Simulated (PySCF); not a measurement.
# C3H9Ga: core binding energies at several levels of theory

Aim: compute the core binding energies of C3H9Ga (`CC[CH2][GaH2]`) at several levels, and see how far they spread and what each costs.

The runs use PySCF 2.14.0, with density-fitted response routines of our own; the level of theory stands in each step. All values are computed, except where a source is named. Atoms are numbered from 0 throughout.

## (1) The starting structure

13 atoms, charge 0, multiplicity 1; geometry from: GFN2-xTB. The atoms were then displaced at random by about 0.01 Å, so the start is not that level's minimum.

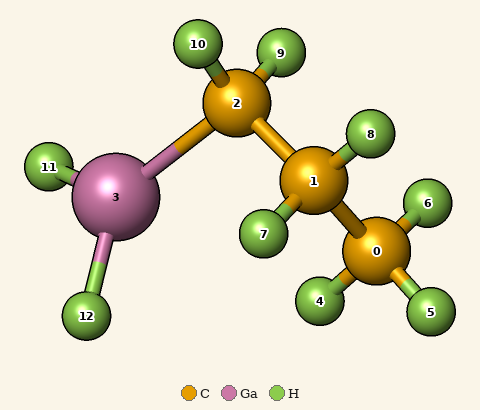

As it starts; carbon amber, gallium pink, hydrogen green, atoms numbered.

## (2) Relaxing the molecule at PBE0-D3(BJ)/def2-SVP

What the job is given:

```
{"job": {"xc": "PBE0", "basis": "def2-SVP", "d3": "d3bj", "grid": 1, "shake": 0.01, "kind": "geom"}, "charge": 0, "multiplicity": 1}
C     -1.258060     0.227570    -1.022140
C     -0.842450    -0.338060     0.304500
C      0.568210    -0.890710     0.209500
Ga     1.877700     0.687740    -0.115440
H     -0.581600     1.039050    -1.338160
H     -2.280140     0.685730    -0.958800
H     -1.270010    -0.513410    -1.801610
H     -0.853410     0.460900     1.064580
H     -1.538600    -1.111560     0.630510
H      0.656060    -1.633060    -0.576860
H      0.827780    -1.418360     1.157010
H      3.269950     0.639080    -0.814900
H      1.430400     2.148200     0.390230
```

On the command line:

```console
> OMP_NUM_THREADS=1 python probes_run.py task.json out
```

This one command runs all jobs of the session in turn.

Output:

```text
step   0  E = -2043.83239025  max force = 0.023934
step   1  E = -2043.83805107  max force = 0.004823
step   2  E = -2043.83833818  max force = 0.002381
step   3  E = -2043.83842520  max force = 0.001395
step   4  E = -2043.83848915  max force = 0.000851
step   5  E = -2043.83850729  max force = 0.000630
step   6  E = -2043.83851877  max force = 0.000456
step   7  E = -2043.83851997  max force = 0.000370
optimisation converged
```

It took 44 s on 1 thread of Arm Neoverse V2, shared host; peak memory 0.52 GiB.

Relaxation path:

| step | energy from step 0 (eV) | largest force component (eV/Å) |
| --- | --- | --- |
| 0 | 0.0000 | 1.2307 |
| 1 | -0.1540 | 0.2480 |
| 2 | -0.1619 | 0.1224 |
| 3 | -0.1642 | 0.0717 |
| 4 | -0.1660 | 0.0438 |
| 5 | -0.1665 | 0.0324 |
| 6 | -0.1668 | 0.0234 |
| 7 | -0.1668 | 0.0190 |

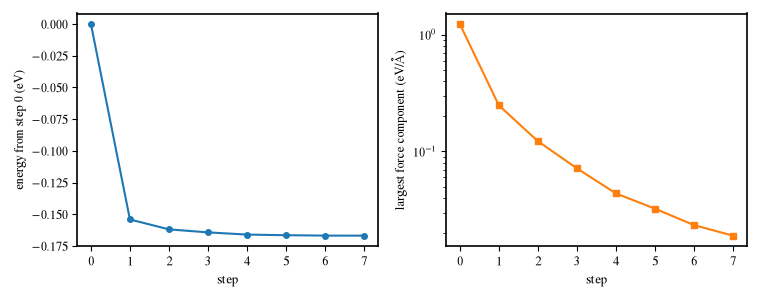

Energy and force, step by step.

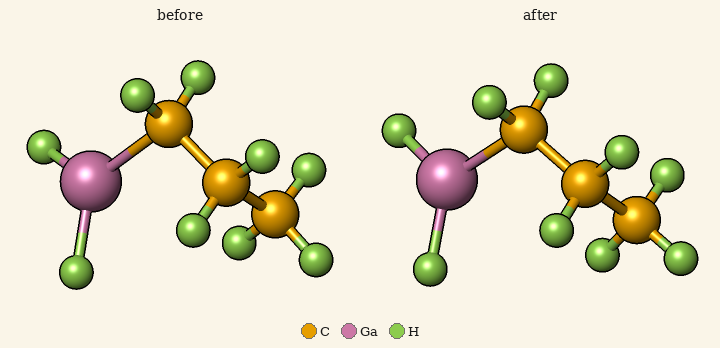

The geometry before (left) and after (right).

Distances of close pairs at the start and the end, largest changes first:

| bond | before (Å) | after (Å) | change (Å) |
| --- | --- | --- | --- |
| C2–Ga3 | 2.077 | 1.977 | -0.099 |
| Ga3–H12 | 1.609 | 1.579 | -0.030 |
| C0–H6 | 1.076 | 1.102 | +0.027 |
| C0–H5 | 1.122 | 1.101 | -0.021 |
| C0–C1 | 1.501 | 1.521 | +0.020 |
| C2–H9 | 1.085 | 1.105 | +0.020 |
| Ga3–H11 | 1.559 | 1.577 | +0.018 |
| C1–H8 | 1.091 | 1.105 | +0.014 |

The end geometry stands in the next job.

| at the end point | value |
| --- | --- |
| point group (found at 0.08 Å tolerance) | C1 |
| rotational constants (GHz, main isotopes) | 10.316, 2.204, 1.977 |
| dipole moment (D) | 0.90 |

## (3) Core holes by ΔSCF: SCAN, X2C

What the job is given:

```
{"job": {"kind": "xps"}, "charge": 0, "multiplicity": 1}
C     -1.350168     0.280046    -1.014408
C     -0.849230    -0.335003     0.283432
C      0.605197    -0.790916     0.202174
Ga     1.923846     0.650327    -0.102505
H     -0.760288     1.173574    -1.286021
H     -2.402186     0.595928    -0.942834
H     -1.272410    -0.433742    -1.850879
H     -0.963364     0.400098     1.099181
H     -1.500198    -1.185792     0.554009
H      0.734231    -1.567318    -0.572756
H      0.916426    -1.275498     1.147927
H      3.352459     0.336078    -0.690746
H      1.572148     2.135314     0.301705
```

Level: delta-SCF UKS SCAN, pcX-2 on the ionised atom, pcseg-1 elsewhere, spin-free X2C.

Output:

```text
ground state, core basis on atom 0 (C), 145 functions
  cycle   1  E = -2059.30772742  |g| = 5.24e-01
  cycle   2  E = -2059.21314741  |g| = 7.68e-01
  cycle   3  E = -2059.38272395  |g| = 6.69e-02
  cycle   4  E = -2059.38404077  |g| = 2.86e-02
  cycle   5  E = -2059.38424072  |g| = 8.92e-03
  cycle   6  E = -2059.38425855  |g| = 2.05e-03
  cycle   7  E = -2059.38426271  |g| = 5.42e-04
  cycle   8  E = -2059.38426042  |g| = 1.61e-04
  E(ground) = -2059.64714551 Eh
hole in C 1s of atom 0
  cycle   1  E = -2048.14748978  |g| = 1.50e+00
  cycle   2  E = -2047.55191866  |g| = 1.76e+00
  cycle   3  E = -2048.66800067  |g| = 3.08e-01
  cycle   4  E = -2048.70368781  |g| = 7.62e-02
  cycle   5  E = -2048.70541496  |g| = 4.38e-02
  cycle   6  E = -2048.70644502  |g| = 8.62e-03
  cycle   7  E = -2048.70648668  |g| = 3.88e-03
  cycle   8  E = -2048.70649317  |g| = 1.40e-03
  cycle   9  E = -2048.70649688  |g| = 7.90e-04
  cycle  10  E = -2048.70649616  |g| = 1.85e-04
  E(ion) = -2048.96831413 Eh   <S^2> = 0.7679   hole on atom = 1.000   binding energy = 290.586 eV
ground state, core basis on atom 1 (C), 145 functions
  cycle   1  E = -2059.38525757  |g| = 5.87e-02
  cycle   2  E = -2059.38520520  |g| = 2.43e-02
  cycle   3  E = -2059.38525179  |g| = 2.00e-02
  cycle   4  E = -2059.38535347  |g| = 6.16e-04
  cycle   5  E = -2059.38535346  |g| = 1.27e-04
  E(ground) = -2059.64795246 Eh
hole in C 1s of atom 1
  cycle   1  E = -2048.14072041  |g| = 1.51e+00
  cycle   2  E = -2047.39355340  |g| = 1.88e+00
  cycle   3  E = -2048.66321817  |g| = 3.30e-01
  cycle   4  E = -2048.70602977  |g| = 7.68e-02
  cycle   5  E = -2048.70794842  |g| = 3.72e-02
  cycle   6  E = -2048.70860382  |g| = 1.02e-02
  cycle   7  E = -2048.70866852  |g| = 3.44e-03
  cycle   8  E = -2048.70867850  |g| = 1.51e-03
  cycle   9  E = -2048.70868247  |g| = 9.44e-04
  cycle  10  E = -2048.70868234  |g| = 1.90e-04
  E(ion) = -2048.97026254 Eh   <S^2> = 0.7703   hole on atom = 1.000   binding energy = 290.555 eV
ground state, core basis on atom 2 (C), 145 functions
  cycle   1  E = -2059.38618388  |g| = 5.78e-02
  cycle   2  E = -2059.38614263  |g| = 2.09e-02
  cycle   3  E = -2059.38614541  |g| = 2.07e-02
  cycle   4  E = -2059.38625500  |g| = 2.19e-03
  cycle   5  E = -2059.38625438  |g| = 3.16e-04
  E(ground) = -2059.64846690 Eh
hole in C 1s of atom 2
  cycle   1  E = -2048.15104035  |g| = 1.51e+00
  cycle   2  E = -2047.36282106  |g| = 1.89e+00
  cycle   3  E = -2048.68870442  |g| = 3.31e-01
  cycle   4  E = -2048.73262897  |g| = 8.29e-02
  cycle   5  E = -2048.73526581  |g| = 2.85e-02
  cycle   6  E = -2048.73564374  |g| = 8.96e-03
  cycle   7  E = -2048.73568936  |g| = 2.85e-03
  cycle   8  E = -2048.73569505  |g| = 1.03e-03
  cycle   9  E = -2048.73569676  |g| = 4.94e-04
  E(ion) = -2048.99674980 Eh   <S^2> = 0.7695   hole on atom = 1.000   binding energy = 289.848 eV
```

It took 21 s on 1 thread of Arm Neoverse V2, shared host; peak memory 0.53 GiB.

Binding energies by hole, beside the orbital energy of the ground state; the difference holds orbital relaxation and, for a density functional, its self-interaction error:

| hole | stands for | environment | ΔSCF (eV) | −ε (eV) | ⟨S²⟩ |
| --- | --- | --- | --- | --- | --- |
| C1s on C0 | C0 | methyl carbon | 290.59 | 273.4 | 0.768 |
| C1s on C1 | C1 | sp3 CH2 | 290.55 | 273.6 | 0.770 |
| C1s on C2 | C2 | sp3 CH2 bonded to Ga | 289.85 | 273.4 | 0.769 |

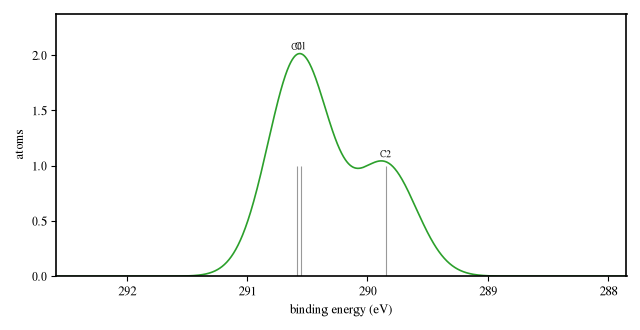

The C1s photoelectron lines, weighted by the number of atoms. Lines are broadened to a width of 0.60 eV (Gaussian).

## (4) Core-electron binding energies: B3LYP, X2C

Same as in step 3 but for these lines:

```diff
@@ -1,2 +1,2 @@
-{"job": {"kind": "xps"}, "charge": 0, "multiplicity": 1}
+{"job": {"kind": "xps", "xc": "B3LYP"}, "charge": 0, "multiplicity": 1}
 C     -1.350168     0.280046    -1.014408
```

Method: delta-SCF UKS B3LYP, pcX-2 on the ionised atom, pcseg-1 elsewhere, spin-free X2C.

Output:

```text
ground state, core basis on atom 0 (C), 145 functions
  cycle   1  E = -2059.53688524  |g| = 4.36e-01
  cycle   2  E = -2059.49628325  |g| = 5.80e-01
  cycle   3  E = -2059.58936736  |g| = 4.94e-02
  cycle   4  E = -2059.59000438  |g| = 2.08e-02
  cycle   5  E = -2059.59010779  |g| = 5.44e-03
  cycle   6  E = -2059.59011318  |g| = 1.05e-03
  cycle   7  E = -2059.59011424  |g| = 1.98e-04
  E(ground) = -2059.59359227 Eh
hole in C 1s of atom 0
  cycle   1  E = -2048.35595048  |g| = 1.51e+00
  cycle   2  E = -2047.91642627  |g| = 1.68e+00
  cycle   3  E = -2048.88163925  |g| = 2.49e-01
  cycle   4  E = -2048.90546272  |g| = 5.15e-02
  cycle   5  E = -2048.90646701  |g| = 2.64e-02
  cycle   6  E = -2048.90684554  |g| = 3.05e-03
  cycle   7  E = -2048.90685264  |g| = 1.27e-03
  cycle   8  E = -2048.90685278  |g| = 6.24e-04
  cycle   9  E = -2048.90685433  |g| = 2.59e-04
  E(ion) = -2048.91036561 Eh   <S^2> = 0.7599   hole on atom = 1.000   binding energy = 290.705 eV
ground state, core basis on atom 1 (C), 145 functions
  cycle   1  E = -2059.59059516  |g| = 4.23e-02
  cycle   2  E = -2059.59057377  |g| = 1.70e-02
  cycle   3  E = -2059.59058765  |g| = 1.47e-02
  cycle   4  E = -2059.59064276  |g| = 1.13e-03
  cycle   5  E = -2059.59064040  |g| = 1.99e-04
  E(ground) = -2059.59392250 Eh
hole in C 1s of atom 1
  cycle   1  E = -2048.34992600  |g| = 1.52e+00
  cycle   2  E = -2047.77514104  |g| = 1.79e+00
  cycle   3  E = -2048.87984898  |g| = 2.67e-01
  cycle   4  E = -2048.90849216  |g| = 4.69e-02
  cycle   5  E = -2048.90938585  |g| = 1.63e-02
  cycle   6  E = -2048.90951893  |g| = 3.87e-03
  cycle   7  E = -2048.90952626  |g| = 1.45e-03
  cycle   8  E = -2048.90952902  |g| = 8.04e-04
  cycle   9  E = -2048.90952906  |g| = 2.49e-04
  E(ion) = -2048.91284861 Eh   <S^2> = 0.7602   hole on atom = 1.000   binding energy = 290.647 eV
ground state, core basis on atom 2 (C), 145 functions
  cycle   1  E = -2059.59147390  |g| = 4.26e-02
  cycle   2  E = -2059.59143703  |g| = 1.95e-02
  cycle   3  E = -2059.59145859  |g| = 1.67e-02
  cycle   4  E = -2059.59152881  |g| = 1.24e-03
  cycle   5  E = -2059.59152749  |g| = 2.05e-04
  E(ground) = -2059.59448809 Eh
hole in C 1s of atom 2
  cycle   1  E = -2048.36122784  |g| = 1.52e+00
  cycle   2  E = -2047.71872589  |g| = 1.83e+00
  cycle   3  E = -2048.90745458  |g| = 2.66e-01
  cycle   4  E = -2048.93627651  |g| = 5.47e-02
  cycle   5  E = -2048.93753291  |g| = 1.83e-02
  cycle   6  E = -2048.93770578  |g| = 3.57e-03
  cycle   7  E = -2048.93771399  |g| = 1.21e-03
  cycle   8  E = -2048.93771533  |g| = 4.66e-04
  E(ion) = -2048.94074698 Eh   <S^2> = 0.7608   hole on atom = 1.000   binding energy = 289.903 eV
```

It took 25 s on 1 thread of Arm Neoverse V2, shared host; peak memory 0.58 GiB.

The holes in one table. −ε is the ground-state orbital energy:

| hole | stands for | environment | ΔSCF (eV) | −ε (eV) | ⟨S²⟩ |
| --- | --- | --- | --- | --- | --- |
| C1s on C0 | C0 | methyl carbon | 290.71 | 276.8 | 0.760 |
| C1s on C1 | C1 | sp3 CH2 | 290.65 | 277.0 | 0.760 |
| C1s on C2 | C2 | sp3 CH2 bonded to Ga | 289.90 | 276.7 | 0.761 |

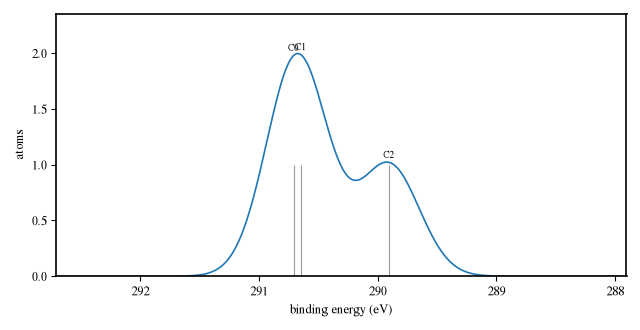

The C1s photoelectron lines, weighted by the number of atoms. Lines are broadened to a width of 0.60 eV (Gaussian).

## (5) Core-electron binding energies: PBE0, X2C

Same as in step 4 but for these lines:

```diff
@@ -1,2 +1,2 @@
-{"job": {"kind": "xps", "xc": "B3LYP"}, "charge": 0, "multiplicity": 1}
+{"job": {"kind": "xps", "xc": "PBE0"}, "charge": 0, "multiplicity": 1}
 C     -1.350168     0.280046    -1.014408
```

Level: delta-SCF UKS PBE0, pcX-2 on the ionised atom, pcseg-1 elsewhere, spin-free X2C.

Output:

```text
ground state, core basis on atom 0 (C), 145 functions
  cycle   1  E = -2059.07728351  |g| = 3.77e-01
  cycle   2  E = -2059.05975826  |g| = 4.57e-01
  cycle   3  E = -2059.11682796  |g| = 3.81e-02
  cycle   4  E = -2059.11718719  |g| = 1.67e-02
  cycle   5  E = -2059.11725505  |g| = 3.88e-03
  cycle   6  E = -2059.11725794  |g| = 7.63e-04
  cycle   7  E = -2059.11725857  |g| = 1.48e-04
  E(ground) = -2059.12063438 Eh
hole in C 1s of atom 0
  cycle   1  E = -2047.90527053  |g| = 1.51e+00
  cycle   2  E = -2047.59974694  |g| = 1.55e+00
  cycle   3  E = -2048.43232622  |g| = 2.37e-01
  cycle   4  E = -2048.45425750  |g| = 4.49e-02
  cycle   5  E = -2048.45507043  |g| = 2.14e-02
  cycle   6  E = -2048.45532133  |g| = 3.06e-03
  cycle   7  E = -2048.45533026  |g| = 1.31e-03
  cycle   8  E = -2048.45533354  |g| = 5.50e-04
  cycle   9  E = -2048.45533282  |g| = 2.34e-04
  E(ion) = -2048.45873300 Eh   <S^2> = 0.7630   hole on atom = 1.000   binding energy = 290.125 eV
ground state, core basis on atom 1 (C), 145 functions
  cycle   1  E = -2059.11835288  |g| = 5.82e-02
  cycle   2  E = -2059.11834183  |g| = 1.49e-02
  cycle   3  E = -2059.11833850  |g| = 1.51e-02
  cycle   4  E = -2059.11839350  |g| = 9.98e-04
  cycle   5  E = -2059.11839484  |g| = 1.29e-04
  E(ground) = -2059.12158173 Eh
hole in C 1s of atom 1
  cycle   1  E = -2047.89868362  |g| = 1.52e+00
  cycle   2  E = -2047.46799868  |g| = 1.66e+00
  cycle   3  E = -2048.42918716  |g| = 2.57e-01
  cycle   4  E = -2048.45609609  |g| = 4.04e-02
  cycle   5  E = -2048.45679176  |g| = 1.22e-02
  cycle   6  E = -2048.45686817  |g| = 3.60e-03
  cycle   7  E = -2048.45687862  |g| = 1.43e-03
  cycle   8  E = -2048.45688108  |g| = 6.98e-04
  cycle   9  E = -2048.45688167  |g| = 2.69e-04
  E(ion) = -2048.46009948 Eh   <S^2> = 0.7636   hole on atom = 1.000   binding energy = 290.114 eV
ground state, core basis on atom 2 (C), 145 functions
  cycle   1  E = -2059.11913263  |g| = 5.88e-02
  cycle   2  E = -2059.11911148  |g| = 1.85e-02
  cycle   3  E = -2059.11911996  |g| = 1.74e-02
  cycle   4  E = -2059.11919421  |g| = 1.03e-03
  cycle   5  E = -2059.11919596  |g| = 1.68e-04
  E(ground) = -2059.12208646 Eh
hole in C 1s of atom 2
  cycle   1  E = -2047.90849062  |g| = 1.52e+00
  cycle   2  E = -2047.42013441  |g| = 1.70e+00
  cycle   3  E = -2048.45597972  |g| = 2.56e-01
  cycle   4  E = -2048.48305488  |g| = 4.80e-02
  cycle   5  E = -2048.48404474  |g| = 1.54e-02
  cycle   6  E = -2048.48416839  |g| = 3.46e-03
  cycle   7  E = -2048.48417869  |g| = 1.33e-03
  cycle   8  E = -2048.48418069  |g| = 4.74e-04
  E(ion) = -2048.48712859 Eh   <S^2> = 0.7643   hole on atom = 1.000   binding energy = 289.392 eV
```

It took 24 s on 1 thread of Arm Neoverse V2, shared host; peak memory 0.58 GiB.

Binding energies by hole, beside the orbital energy of the ground state; the difference holds orbital relaxation and, for a density functional, its self-interaction error:

| hole | stands for | environment | ΔSCF (eV) | −ε (eV) | ⟨S²⟩ |
| --- | --- | --- | --- | --- | --- |
| C1s on C0 | C0 | methyl carbon | 290.13 | 278.1 | 0.763 |
| C1s on C1 | C1 | sp3 CH2 | 290.11 | 278.3 | 0.764 |
| C1s on C2 | C2 | sp3 CH2 bonded to Ga | 289.39 | 278.1 | 0.764 |

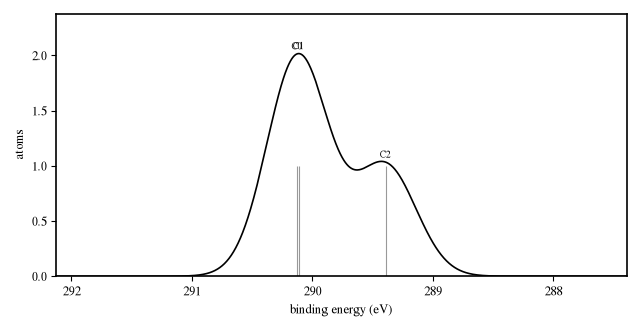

The C1s photoelectron lines, weighted by the number of atoms. Lines are broadened to a width of 0.60 eV (Gaussian).

## (6) Core-electron binding energies: PBE, X2C

Same as in step 5 but for these lines:

```diff
@@ -1,2 +1,2 @@
-{"job": {"kind": "xps", "xc": "PBE0"}, "charge": 0, "multiplicity": 1}
+{"job": {"kind": "xps", "xc": "PBE"}, "charge": 0, "multiplicity": 1}
 C     -1.350168     0.280046    -1.014408
```

Level: delta-SCF UKS PBE, pcX-2 on the ionised atom, pcseg-1 elsewhere, spin-free X2C.

Output:

```text
ground state, core basis on atom 0 (C), 145 functions
  cycle   1  E = -2058.97042116  |g| = 5.67e-01
  cycle   2  E = -2058.78941641  |g| = 9.68e-01
  cycle   3  E = -2059.05853054  |g| = 9.64e-02
  cycle   4  E = -2059.06121392  |g| = 3.82e-02
  cycle   5  E = -2059.06156764  |g| = 1.13e-02
  cycle   6  E = -2059.06159665  |g| = 2.48e-03
  cycle   7  E = -2059.06159832  |g| = 5.53e-04
  cycle   8  E = -2059.06159846  |g| = 2.18e-04
  E(ground) = -2059.06610232 Eh
hole in C 1s of atom 0
  cycle   1  E = -2047.86115444  |g| = 1.52e+00
  cycle   2  E = -2046.78112707  |g| = 2.07e+00
  cycle   3  E = -2048.36301081  |g| = 3.26e-01
  cycle   4  E = -2048.40675829  |g| = 1.08e-01
  cycle   5  E = -2048.41106547  |g| = 5.76e-02
  cycle   6  E = -2048.41278197  |g| = 8.78e-03
  cycle   7  E = -2048.41281508  |g| = 3.52e-03
  cycle   8  E = -2048.41282148  |g| = 1.21e-03
  cycle   9  E = -2048.41282190  |g| = 3.20e-04
  E(ion) = -2048.41736182 Eh   <S^2> = 0.7605   hole on atom = 1.000   binding energy = 289.767 eV
ground state, core basis on atom 1 (C), 145 functions
  cycle   1  E = -2059.06233813  |g| = 7.24e-02
  cycle   2  E = -2059.06225463  |g| = 2.31e-02
  cycle   3  E = -2059.06213989  |g| = 3.13e-02
  cycle   4  E = -2059.06238823  |g| = 2.55e-03
  cycle   5  E = -2059.06238553  |g| = 4.45e-04
  E(ground) = -2059.06664109 Eh
hole in C 1s of atom 1
  cycle   1  E = -2047.85408445  |g| = 1.53e+00
  cycle   2  E = -2046.72334210  |g| = 2.13e+00
  cycle   3  E = -2048.35921925  |g| = 3.47e-01
  cycle   4  E = -2048.40636325  |g| = 1.18e-01
  cycle   5  E = -2048.41188457  |g| = 6.00e-02
  cycle   6  E = -2048.41371015  |g| = 6.21e-03
  cycle   7  E = -2048.41373226  |g| = 1.86e-03
  cycle   8  E = -2048.41373494  |g| = 7.01e-04
  cycle   9  E = -2048.41373433  |g| = 2.61e-04
  E(ion) = -2048.41803006 Eh   <S^2> = 0.7609   hole on atom = 1.000   binding energy = 289.763 eV
ground state, core basis on atom 2 (C), 145 functions
  cycle   1  E = -2059.06313154  |g| = 7.28e-02
  cycle   2  E = -2059.06299531  |g| = 2.83e-02
  cycle   3  E = -2059.06283699  |g| = 3.75e-02
  cycle   4  E = -2059.06319210  |g| = 2.88e-03
  cycle   5  E = -2059.06319609  |g| = 4.61e-04
  E(ground) = -2059.06707656 Eh
hole in C 1s of atom 2
  cycle   1  E = -2047.86300663  |g| = 1.53e+00
  cycle   2  E = -2046.72121419  |g| = 2.13e+00
  cycle   3  E = -2048.38661265  |g| = 3.44e-01
  cycle   4  E = -2048.43424329  |g| = 1.08e-01
  cycle   5  E = -2048.43944242  |g| = 3.89e-02
  cycle   6  E = -2048.44017365  |g| = 6.47e-03
  cycle   7  E = -2048.44019367  |g| = 1.82e-03
  cycle   8  E = -2048.44019571  |g| = 3.97e-04
  E(ion) = -2048.44415275 Eh   <S^2> = 0.7617   hole on atom = 1.000   binding energy = 289.064 eV
```

It took 12 s on 1 thread of Arm Neoverse V2, shared host; peak memory 0.58 GiB.

The holes in one table. −ε is the ground-state orbital energy:

| hole | stands for | environment | ΔSCF (eV) | −ε (eV) | ⟨S²⟩ |
| --- | --- | --- | --- | --- | --- |
| C1s on C0 | C0 | methyl carbon | 289.77 | 268.9 | 0.760 |
| C1s on C1 | C1 | sp3 CH2 | 289.76 | 269.1 | 0.761 |
| C1s on C2 | C2 | sp3 CH2 bonded to Ga | 289.06 | 268.9 | 0.762 |

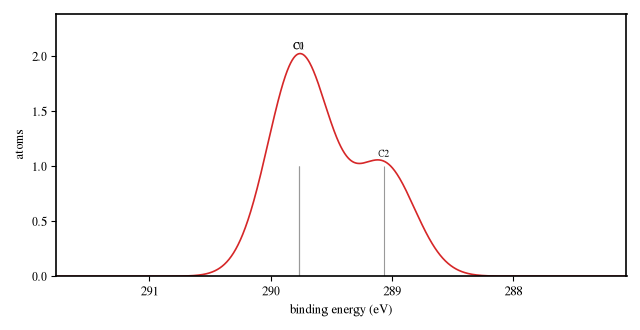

The C1s photoelectron lines, weighted by the number of atoms. Lines are broadened to a width of 0.60 eV (Gaussian).

[end of part 1 of 2]
